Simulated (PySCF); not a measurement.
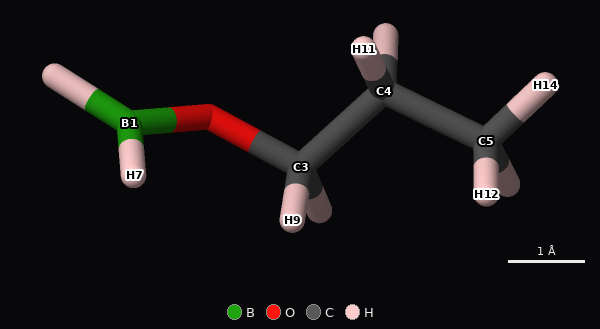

Fig. 1: The structure (stick view, seen at a tilt; atoms are numbered from 1 in the order of the input).

# C₃H₉BO: core-level calculation

System: C₃H₉BO.
Method: delta-SCF UKS PBE, pcX-2 on the ionised atom, pcseg-1 elsewhere, spin-free X2C (PySCF 2.14.0).

Figures and captions count atoms from 1; the log counts them from 0 in places.

### Input
```
{"job": {"kind": "xps", "xc": "PBE"}, "charge": 0, "multiplicity": 1}
B     -2.516226    -0.708143     0.890664
O     -1.575112     0.229562     1.055433
C     -0.484748     0.395035     0.172318
C      0.819028     0.045919     0.860034
C      2.029365     0.304103    -0.022054
H     -3.391017    -0.764560     1.723055
H     -2.470820    -1.458301    -0.065497
H     -0.474571     1.450934    -0.147195
H     -0.630561    -0.228117    -0.729170
H      0.886675     0.629737     1.792846
H      0.784584    -1.015198     1.160740
H      2.004285    -0.313327    -0.934231
H      2.080830     1.358552    -0.337644
H      2.964078     0.072071     0.508559
```

The first line tells a small driver script what to run in PySCF; the rest is the geometry in Å.

Run on 1 CPU thread, shared host.

Run as:
```bash
OMP_NUM_THREADS=1 python <driver script> task.json out
```

### Log
```
ground state, core basis on atom 0 (B), 146 functions
  cycle   1  E = -219.51556293  |g| = 6.38e-01
  cycle   2  E = -219.19741480  |g| = 1.38e+00
  cycle   3  E = -219.59662271  |g| = 2.35e-01
  cycle   4  E = -219.60911024  |g| = 5.73e-02
  cycle   5  E = -219.60983608  |g| = 1.81e-02
  cycle   6  E = -219.60992547  |g| = 4.46e-03
  cycle   7  E = -219.60993015  |g| = 1.17e-03
  cycle   8  E = -219.60992923  |g| = 3.30e-04
  E(ground) = -219.60973479 Eh
hole in B 1s of atom 0
  cycle   1  E = -212.01341144  |g| = 1.17e+00
  cycle   2  E = -209.79465027  |g| = 1.99e+00
[... 60 cycles left out ...]
  cycle   1  E = -208.40371727  |g| = 1.52e+00
  cycle   2  E = -206.75899046  |g| = 2.19e+00
  cycle   3  E = -208.83803343  |g| = 4.73e-01
  cycle   4  E = -208.89535242  |g| = 3.76e-01
  cycle   5  E = -208.94397485  |g| = 1.35e-01
  cycle   6  E = -208.95124395  |g| = 2.29e-02
  cycle   7  E = -208.95153258  |g| = 6.36e-03
  cycle   8  E = -208.95155109  |g| = 2.98e-03
  cycle   9  E = -208.95155527  |g| = 9.58e-04
  cycle  10  E = -208.95155639  |g| = 2.66e-04
  E(ion) = -208.95141863 Eh   <S^2> = 0.7603   hole on atom = 1.000   binding energy = 290.118 eV
```

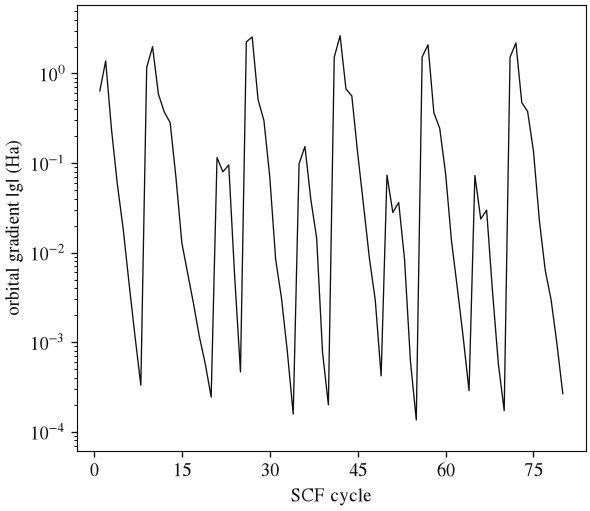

Fig. 2: Convergence of the self-consistent field: orbital gradient |g| against the SCF cycle. All cycles printed in the log are drawn one after another.

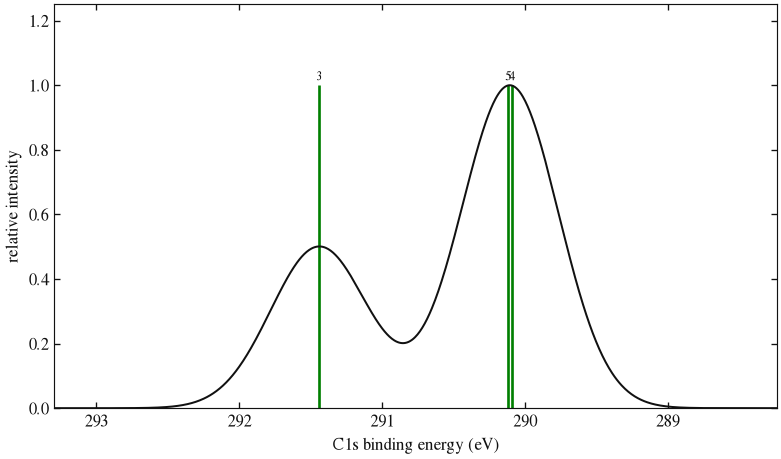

Fig. 3: C1s binding energies by ΔSCF of the atoms computed, labelled by atom number, with a Gaussian envelope of 0.8 eV full width. They run from 290.09 eV (atom 4) to 291.44 eV (atom 3).

### Results in brief

| quantity | value |
| --- | --- |
| outcome | converged |
| wall time | 19 s |
| peak memory | 0.56 GiB |

Hardware used: one thread of Arm Neoverse V2. The machine was shared with other jobs.
